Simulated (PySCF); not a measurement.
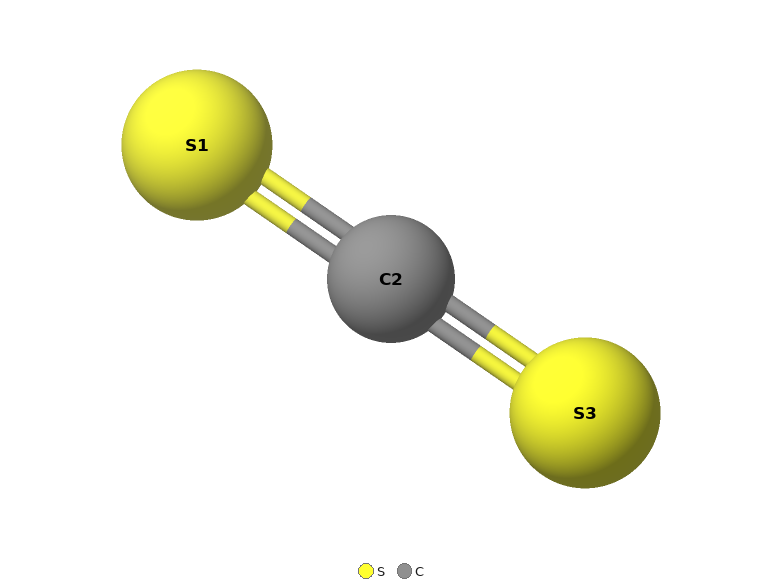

The geometry was computed by an optimisation with GFN2-xTB. No frequency run is at hand to confirm it as a minimum. Method: B3LYP/pcJ-1 indirect spin-spin coupling, non-relativistic, gas phase (PySCF 2.14.0). Isotopes: 13C, 33S.

Give the spin–spin coupling constants of these pairs, with the number of bonds between them: S1/C2, C2/S3, S1/S3.

```csv
pair,bonds apart,J (Hz)
"S1, C2",1,−28.9
"C2, S3",1,−28.9
"S1, S3",2,7.0
```

Time and hardware: the B3LYP/pcJ-1 indirect spin-spin coupling run behind this (3 atoms in its input) needed 3.5 s of wall time on one thread (processor not recorded).
